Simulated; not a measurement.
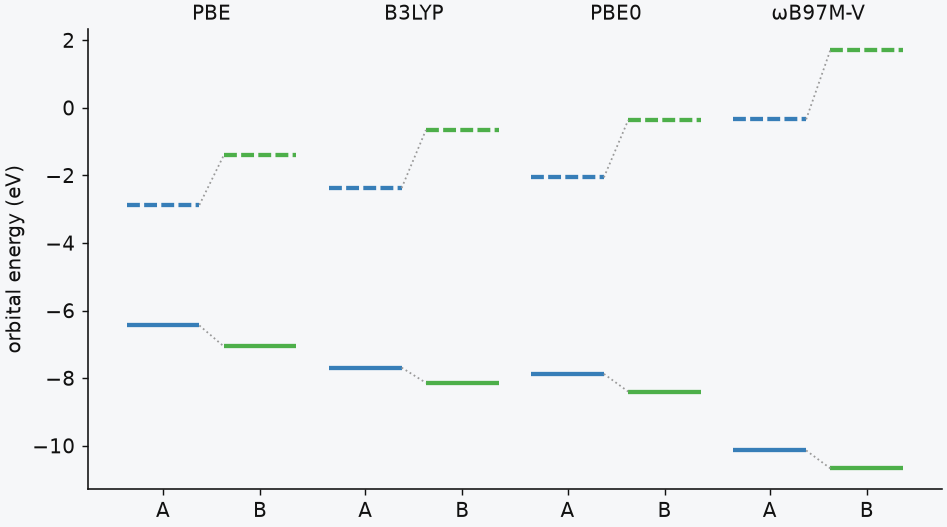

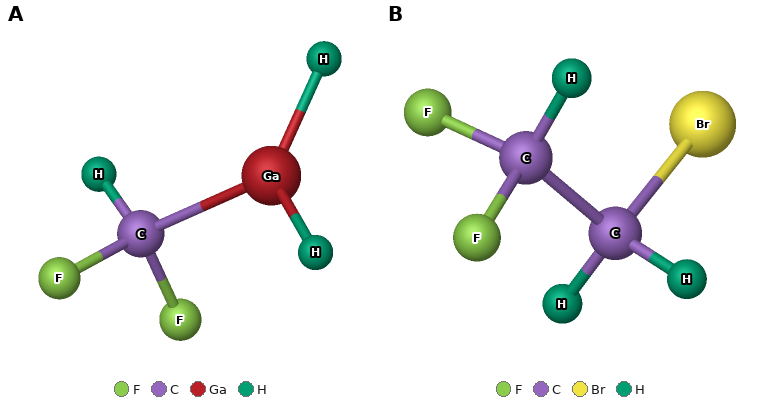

One change: A, CH₃F₂Ga (SMILES F[CH](F)[GaH2]), becomes B, C₂H₃BrF₂ (SMILES FC(F)CBr). GaH₂ on C is replaced by CH₂Br (bound through C). HOMO (solid) and LUMO (dashed) computed in def2-TZVPP at PBE0-D4/def2-TZVP geometries, both minima by their frequencies, gas phase. Empty levels above zero depend strongly on the basis.

Question: What does the change do to HOMO and LUMO?

Answer: PBE: the HOMO falls by 0.62 eV, the LUMO rises by 1.46 eV, and the separation goes from 3.57 to 5.65 eV. B3LYP: the HOMO falls by 0.45 eV, the LUMO rises by 1.72 eV, and the separation goes from 5.32 to 7.48 eV. PBE0: the HOMO falls by 0.52 eV, the LUMO rises by 1.70 eV, and the separation goes from 5.82 to 8.03 eV. ωB97M-V: the HOMO falls by 0.53 eV, the LUMO rises by 2.06 eV, and the separation goes from 9.80 to 12.39 eV.

Question: Do the functionals agree on the effect?

Answer: They agree on the direction for both levels; the HOMO shift lies between −0.62 and −0.45 eV and the LUMO shift between 1.46 and 2.06 eV, while the separations themselves differ by up to 6.7 eV between functionals.

Note: one conformer of each flexible molecule.
